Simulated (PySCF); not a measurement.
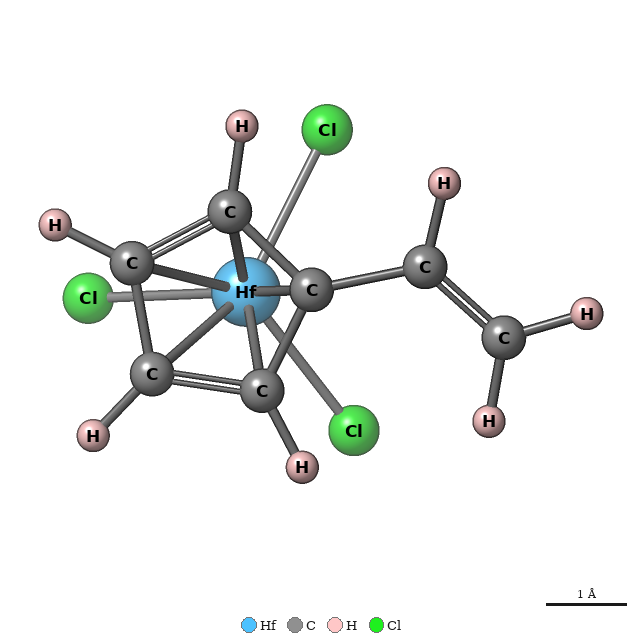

Distant atoms are faded towards the background colour. The species is neutral and a spin singlet. The computed structure is the end point of a PBE0-D3(BJ)/def2-SVP optimisation. No frequency run is at hand to confirm it as a minimum. Masses are those of the most abundant isotopes; constants are for the rigid equilibrium geometry.

Question: What kind of rotor is it, and what are its rotational constants in cm⁻¹?

Answer: An asymmetric top (C1): A = 0.0246, B = 0.0173, C = 0.0165 cm⁻¹. Ray's parameter κ is −0.81, nearer the prolate limit.

Cost: the PBE0-D3(BJ)/def2-SVP geometry optimisation behind this (18 atoms in its input) needed 24 min on one thread of AMD EPYC, with a peak memory of 1.3 GiB. The host was shared with other jobs.
